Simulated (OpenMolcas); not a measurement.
**C12H25Cl (lauryl chloride): a chain of runs**

We compute the energy (HF/STO-3G), then a single-point energy (CASSCF(8,8)/STO-3G), then a single-point energy (CASPT2(8,8)/STO-3G) of C12H25Cl (lauryl chloride). 

Program for the calculation: OpenMolcas 26.06.

## Step 1: The system as given

The species is C12H25Cl (38 atoms), meant as a singlet with charge 0. As SMILES, `CCCCCCCCCCCCCl`. The coordinates come from a GFN2-xTB relaxation. This is one conformer, not always the lowest.

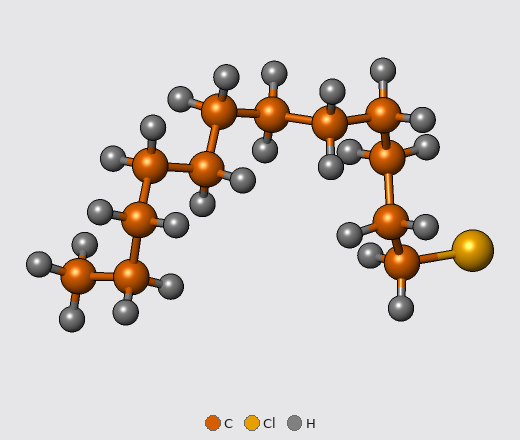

The structure, seen from a chosen angle (carbon orange, chlorine amber, hydrogen grey).

## Step 2: The energy at HF/STO-3G (RICD fitting) (run 1)

step1.inp reads:

```
* C12H25Cl Hartree-Fock
&GATEWAY
Coord
38
angstrom
C       -4.395730       1.395480      -0.551820
C       -3.798370       0.936940       0.773140
C       -2.948090       2.009520       1.456280
C       -1.723330       2.465410       0.661950
C       -0.711540       1.349990       0.406830
C        0.563320       1.890310      -0.238570
C        1.555880       0.795580      -0.630810
C        2.150710       0.068230       0.573860
C        3.325920      -0.840150       0.208250
C        2.987500      -1.970850      -0.763360
C        1.931800      -2.933100      -0.221930
C        1.729590      -4.134920      -1.129190
Cl       3.189890      -5.163160      -1.178690
H       -3.619590       1.563660      -1.293770
H       -5.076100       0.640930      -0.940580
H       -4.951140       2.321330      -0.418090
H       -4.611490       0.667290       1.451840
H       -3.199950       0.038650       0.612050
H       -2.614890       1.623970       2.423370
H       -3.578260       2.881380       1.650100
H       -2.039270       2.894500      -0.290400
H       -1.229840       3.260900       1.226630
H       -1.149090       0.597980      -0.252570
H       -0.469580       0.867460       1.355450
H        1.048290       2.588410       0.447890
H        0.288980       2.450820      -1.136210
H        2.369430       1.250730      -1.201380
H        1.051750       0.080870      -1.284050
H        2.509000       0.813230       1.288730
H        1.378940      -0.517840       1.073390
H        3.727210      -1.275550       1.126690
H        4.115410      -0.230520      -0.237850
H        3.901370      -2.534650      -0.961480
H        2.646010      -1.554800      -1.712700
H        2.223910      -3.275310       0.772820
H        0.969370      -2.424180      -0.137300
H        1.532090      -3.827400      -2.156350
H        0.919890      -4.771140      -0.772180
Basis=STO-3G
Group=NoSym
RICD
&SEWARD
&SCF
PrOrbitals=0
```

Command:

```bash
export MOLCAS_MEM=1860
pymolcas step1.inp > step1.log
```

What it wrote:

```text
--- Start Module: gateway ---
[...]
--- Stop Module: gateway /rc=_RC_ALL_IS_WELL_ ---
--- Start Module: seward ---
[...]
      Basis functions           94
--- Stop Module: seward /rc=_RC_ALL_IS_WELL_ ---
[...]
--- Start Module: scf ---
[...]
       Convergence after  11 Iterations
[...]
::    Total SCF energy                               -918.0412197783
[...]
      Total spin, S                                     0.0000000000
[...]
      Total electronic charge=  114.000000
      Total            charge=   -0.000000
[...]
      Dipole Moment (debye):
      Origin of the operator (angstrom)=    0.5666   -0.8033   -0.1667
                   X= -1.8220E+00               Y=  1.6926E+00               Z=  2.4835E-01           Total=  2.4993E+00
      Quadrupole Moment (debye*angstrom):
[...]
--- Stop Module: scf /rc=_RC_ALL_IS_WELL_ ---
[...]
```

Run time: 5.4 s. Hardware: 1 thread of Arm Neoverse V1, shared host; peak memory 0.083 GiB.

## Step 3: A single-point energy at CASSCF(8,8)/STO-3G (RICD fitting) (run 2)

step2.inp reads:

```
&GATEWAY
 COORD
 38
 angstrom
 C       -4.395730       1.395480      -0.551820
 C       -3.798370       0.936940       0.773140
 C       -2.948090       2.009520       1.456280
 C       -1.723330       2.465410       0.661950
 C       -0.711540       1.349990       0.406830
 C        0.563320       1.890310      -0.238570
 C        1.555880       0.795580      -0.630810
 C        2.150710       0.068230       0.573860
 C        3.325920      -0.840150       0.208250
 C        2.987500      -1.970850      -0.763360
 C        1.931800      -2.933100      -0.221930
 C        1.729590      -4.134920      -1.129190
 Cl       3.189890      -5.163160      -1.178690
 H       -3.619590       1.563660      -1.293770
 H       -5.076100       0.640930      -0.940580
 H       -4.951140       2.321330      -0.418090
 H       -4.611490       0.667290       1.451840
 H       -3.199950       0.038650       0.612050
 H       -2.614890       1.623970       2.423370
 H       -3.578260       2.881380       1.650100
 H       -2.039270       2.894500      -0.290400
 H       -1.229840       3.260900       1.226630
 H       -1.149090       0.597980      -0.252570
 H       -0.469580       0.867460       1.355450
 H        1.048290       2.588410       0.447890
 H        0.288980       2.450820      -1.136210
 H        2.369430       1.250730      -1.201380
 H        1.051750       0.080870      -1.284050
 H        2.509000       0.813230       1.288730
 H        1.378940      -0.517840       1.073390
 H        3.727210      -1.275550       1.126690
 H        4.115410      -0.230520      -0.237850
 H        3.901370      -2.534650      -0.961480
 H        2.646010      -1.554800      -1.712700
 H        2.223910      -3.275310       0.772820
 H        0.969370      -2.424180      -0.137300
 H        1.532090      -3.827400      -2.156350
 H        0.919890      -4.771140      -0.772180
 BASIS=STO-3G
 GROUP=NoSym
 RICD

&SEWARD

&RASSCF
 FILEORB=$CurrDir/step1.ScfOrb
 SPIN=1
 NACTEL=8 0 0
 INACTIVE=53
 RAS2=8
 ORBLISTING=Nothing
```

Command:

```bash
export MOLCAS_MEM=1860
pymolcas step2.inp > step2.log
```

What it wrote:

```text
--- Start Module: gateway ---
[...]
--- Stop Module: gateway /rc=_RC_ALL_IS_WELL_ ---
--- Start Module: seward ---
[...]
      Basis functions           94
--- Stop Module: seward /rc=_RC_ALL_IS_WELL_ ---
[...]
--- Start Module: rasscf ---
[...]
      Number of active orbitals                  8
[...]
      Spin quantum number                      0.0
[...]
      Active orbitals                            8
[...]
      Number of CSFs                          1764
[...]
      Number of root(s) required                 1
[...]
      Convergence after 33 iterations
[...]
      printout of CI-coefficients larger than  0.05 for root  1
      energy=    -918.110694
      conf/sym  11111111     Coeff  Weight
             1  22220000   0.97785 0.95620
            20  22200200  -0.08058 0.00649
            58  22022000  -0.11982 0.01436
            97  20220002  -0.06746 0.00455
           106  ud2200ud   0.06508 0.00424
      Natural orbitals and occupation numbers for root  1
      sym 1:   1.984462   1.978933   1.970414   1.977081   0.029586   0.021128   0.019070   0.019327
      ************************************************************************************************************************
      *                                                    Final results                                                     *
[...]
::    RASSCF root number  1 Total energy:   -918.11069406
[...]
      Total electronic charge=  114.000000
      Total            charge=   -0.000000
[...]
      Dipole Moment (debye):
      Origin of the operator (angstrom)=    0.5666   -0.8033   -0.1667
                   X= -1.6232E+00               Y=  1.5223E+00               Z=  2.2084E-01           Total=  2.2363E+00
      Quadrupole Moment (debye*angstrom):
[...]
--- Stop Module: rasscf /rc=_RC_ALL_IS_WELL_ ---
[...]
```

Run time: 16 s. Hardware: 1 thread of Arm Neoverse V1, shared host; peak memory 0.083 GiB.

## Step 4: A single-point energy at CASPT2(8,8)/STO-3G (RICD fitting, ipea shift 0.25 Eh, pt2 variant SS) (run 3)

step3.inp reads:

```
&gateway
 coord
 38
 angstrom
 C       -4.395730       1.395480      -0.551820
 C       -3.798370       0.936940       0.773140
 C       -2.948090       2.009520       1.456280
 C       -1.723330       2.465410       0.661950
 C       -0.711540       1.349990       0.406830
 C        0.563320       1.890310      -0.238570
 C        1.555880       0.795580      -0.630810
 C        2.150710       0.068230       0.573860
 C        3.325920      -0.840150       0.208250
 C        2.987500      -1.970850      -0.763360
 C        1.931800      -2.933100      -0.221930
 C        1.729590      -4.134920      -1.129190
 Cl       3.189890      -5.163160      -1.178690
 H       -3.619590       1.563660      -1.293770
 H       -5.076100       0.640930      -0.940580
 H       -4.951140       2.321330      -0.418090
 H       -4.611490       0.667290       1.451840
 H       -3.199950       0.038650       0.612050
 H       -2.614890       1.623970       2.423370
 H       -3.578260       2.881380       1.650100
 H       -2.039270       2.894500      -0.290400
 H       -1.229840       3.260900       1.226630
 H       -1.149090       0.597980      -0.252570
 H       -0.469580       0.867460       1.355450
 H        1.048290       2.588410       0.447890
 H        0.288980       2.450820      -1.136210
 H        2.369430       1.250730      -1.201380
 H        1.051750       0.080870      -1.284050
 H        2.509000       0.813230       1.288730
 H        1.378940      -0.517840       1.073390
 H        3.727210      -1.275550       1.126690
 H        4.115410      -0.230520      -0.237850
 H        3.901370      -2.534650      -0.961480
 H        2.646010      -1.554800      -1.712700
 H        2.223910      -3.275310       0.772820
 H        0.969370      -2.424180      -0.137300
 H        1.532090      -3.827400      -2.156350
 H        0.919890      -4.771140      -0.772180
 basis
 STO-3G
 group
 NoSym
 ricd

&seward

&rasscf
 fileorb
 $CurrDir/step2.RasOrb
 spin
 1
 nactel
 8 0 0
 inactive
 53
 ras2
 8
 orblisting
 Nothing

&caspt2
 imaginary
 0.2
```

Command:

```bash
export MOLCAS_MEM=1860
pymolcas step3.inp > step3.log
```

What it wrote:

```text
--- Start Module: gateway ---
[...]
--- Stop Module: gateway /rc=_RC_ALL_IS_WELL_ ---
[...]
      Basis functions           94
[...]
--- Start Module: rasscf ---
[...]
      Number of active orbitals                  8
[...]
      Spin quantum number                      0.0
[...]
      Active orbitals                            8
[...]
      Number of CSFs                          1764
[...]
      Number of root(s) required                 1
[...]
      Convergence after  5 iterations
[...]
      printout of CI-coefficients larger than  0.05 for root  1
      energy=    -918.110694
      conf/sym  11111111     Coeff  Weight
             1  22220000  -0.97785 0.95620
            20  22200200   0.08059 0.00650
            58  22022000   0.11982 0.01436
            97  20220002   0.06745 0.00455
           106  ud2200ud  -0.06506 0.00423
      Natural orbitals and occupation numbers for root  1
      sym 1:   1.984462   1.978933   1.970415   1.977079   0.029585   0.021129   0.019069   0.019326
      ************************************************************************************************************************
      *                                                    Final results                                                     *
[...]
::    RASSCF root number  1 Total energy:   -918.11069406
[...]
      Total electronic charge=  114.000000
      Total            charge=   -0.000000
[...]
      Dipole Moment (debye):
      Origin of the operator (angstrom)=    0.5666   -0.8033   -0.1667
                   X= -1.6232E+00               Y=  1.5223E+00               Z=  2.2082E-01           Total=  2.2362E+00
      Quadrupole Moment (debye*angstrom):
[...]
--- Stop Module: rasscf /rc=_RC_ALL_IS_WELL_ ---
[...]
--- Start Module: caspt2 ---
[...]
      E2 (Variational):          -0.5633750181
      Total energy:            -918.6740690748
[...]
      Reference weight:           0.82398
[...]
::    CASPT2 Root  1     Total energy:   -918.67406907
[...]
--- Stop Module: caspt2 /rc=_RC_ALL_IS_WELL_ ---
[...]
```

It took 9.9 s on 1 thread of Arm Neoverse V1, shared host; peak memory 0.083 GiB.

## Step 5: Summary of results

| quantity | value |
| --- | --- |
| run 1, HF/STO-3G: total energy | -918.04122 Eh |
| run 1, HF/STO-3G: dipole moment | 2.50 D |
| run 1, HF/STO-3G: HOMO energy | -10.01 eV |
| run 1, HF/STO-3G: LUMO energy | 10.49 eV |
| run 1, HF/STO-3G: HOMO–LUMO gap | 20.50 eV |
| run 2, CASSCF(8,8)/STO-3G: total energy | -918.11069 Eh |
| run 2, CASSCF(8,8)/STO-3G: dipole moment (CASSCF density) | 2.24 D |
| run 3, CASPT2(8,8)/STO-3G: total energy | -918.67407 Eh |
| run 3, CASPT2(8,8)/STO-3G: dipole moment (CASSCF density) | 2.24 D |

What this shows: Mulliken charges (run 2, CASSCF(8,8)/STO-3G) run from -0.18 on C1 to +0.09 on H38; they depend strongly on the basis.
